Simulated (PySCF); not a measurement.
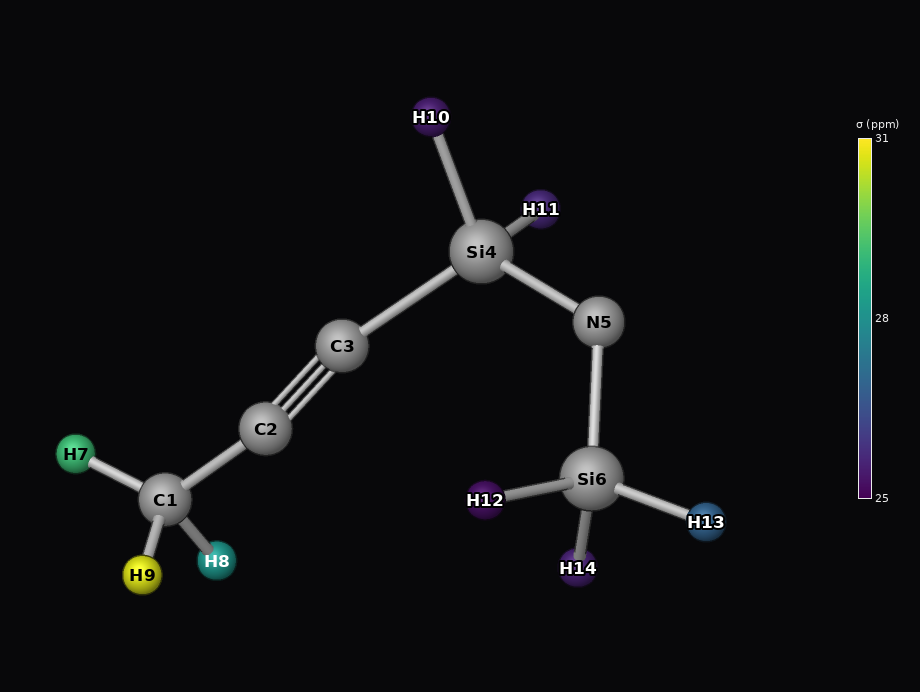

Atoms are coloured by their isotropic NMR shieldings (H only, the others grey). State: charge −1, singlet. Geometry: a frame of a GFN2-xTB molecular-dynamics simulation, not a minimum. Method: GIAO PBE0/pcSseg-1 NMR shielding, non-relativistic, gas phase (PySCF 2.14.0).

> Which H atom is the most shielded (lowest chemical shift)?

H9 (30.68 ppm).

> Which H atom is the least shielded (highest chemical shift)?

H12 (25.27 ppm).

> How wide is the range of H shifts?

5.41 ppm.

Give the isotropic NMR shieldings of the H atoms atom by atom.

```tsv
atom	σ (ppm)
H7	29.11
H8	28.15
H9	30.68
H10	25.48
H11	25.69
H12	25.27
H13	26.90
H14	25.57
```

Time and hardware: the PBE0/pcSseg-1 NMR shielding run behind this (14 atoms in its input) took 42 s on one thread (processor not recorded).
